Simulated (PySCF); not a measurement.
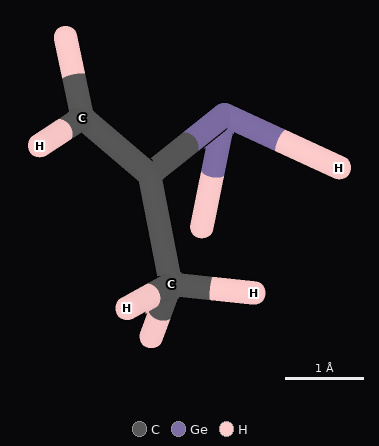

The structure as given in the input (stick view, seen at a tilt). Sticks mark near contacts. Bond lengths as drawn: C–C 1.32 to 1.49 Å, C–Ge 2.05 Å, C–H 1.08 to 1.10 Å and Ge–H 1.71 Å.

**Run report: C3H7Ge (charge −1), spin–spin coupling calculation**

C3H7Ge, charge −1, SMILES C=[C](C)[GeH2-], computed with PBE0/6-311G** indirect spin-spin coupling, non-relativistic, gas phase (PySCF 2.14.0).

The run did not end well. The geometry comes from this level: GFN2-xTB.

**What the program printed**
```
final grid: 84272 points
cycle   1  E = -2194.9922646467  dE = -1.873e+00  |g| = 1.539e+00  |ddm| = 2.486e+00
SCF not converged, last energy = -2194.9922646467
```

This output came from the following input.

**Input**
```
{"job": {"kind": "j", "xc": "PBE0", "basis": "6-311G**", "scf": {"max_cycle": 1}}, "charge": -1, "multiplicity": 1}
C     -0.461200     1.592311    -0.225803
C      0.040222     0.374153    -0.096493
C     -0.827470    -0.735161     0.398472
Ge     1.994983    -0.012620    -0.569652
H      0.143868     2.419587    -0.578265
H     -1.498082     1.856861     0.006362
H     -0.374933    -1.169017     1.290494
H     -1.853979    -0.417751     0.636264
H     -0.866140    -1.523004    -0.354509
H      2.173839    -0.942143     0.850095
H      1.534316    -1.440546    -1.382930
```

The first line tells a small driver script what to run in PySCF; the rest is the geometry in Å.

Launch command:
```bash
OMP_NUM_THREADS=1 python <driver script> task.json out
```

**What the run reported**

```json
{"quantity": "outcome", "value": "not converged"}
{"quantity": "total energy", "value": "−2194.992265 hartree"}
{"quantity": "HOMO", "value": "−5.93 eV"}
{"quantity": "LUMO", "value": "−1.79 eV"}
{"quantity": "hardware", "value": "1 CPU thread, shared host"}
{"quantity": "wall time", "value": "1.3 s"}
{"quantity": "peak memory", "value": "0.6 GiB"}
```

**What went wrong**

Some settings of this run were drawn to be unusual or wrong. The run did not converge. At least one of its steps failed, so the values that rest on that step are not results. Spin–orbit coupling is left out, which matters for the heavy atoms.

Hardware used: one thread of Arm Neoverse V2. The machine was shared with other jobs.
